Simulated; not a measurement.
# Electron bands of 1T-SnS₂ monolayer in an electric field

1T-SnS₂ monolayer, a = 3.660 Å in the plane. An r²SCAN calculation by the program (a plane-wave cutoff of 500 eV and 18 × 18 × 1 k-points). The field stands at right angles to the layer. Each panel has its zero at its own valence-band top.

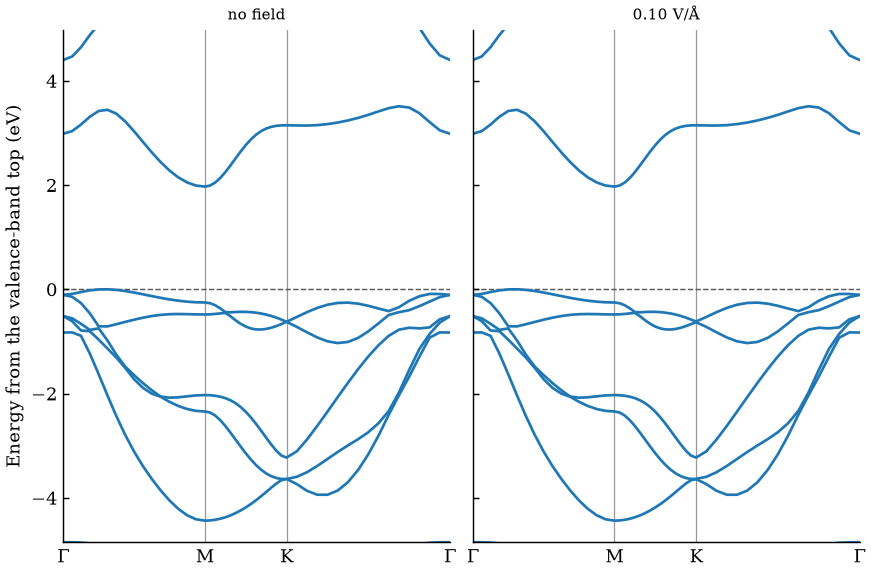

| field | gap on the path (eV) | smallest vertical gap (eV) | valence top | conduction bottom |
| --- | --- | --- | --- | --- |
| no field | 1.97 | 2.22 | between Γ and M (about 31 % of the way from Γ) | M |
| 0.10 V/Å | 1.97 | 2.22 | between Γ and M (about 31 % of the way from Γ) | M |

The gap on this path changes by less than 0.01 eV. Spin–orbit coupling is left out.

Measured cost of the runs behind these results (r2SCAN-D4, SnS2, 3 atoms, k-mesh 18×18×1, cutoff 500 eV), all on 4 threads of Arm Neoverse V1, shared host:

| run | wall time |
| --- | --- |
| SCF, bands and DOS | 24 s |
| SCF and bands | 18 s |
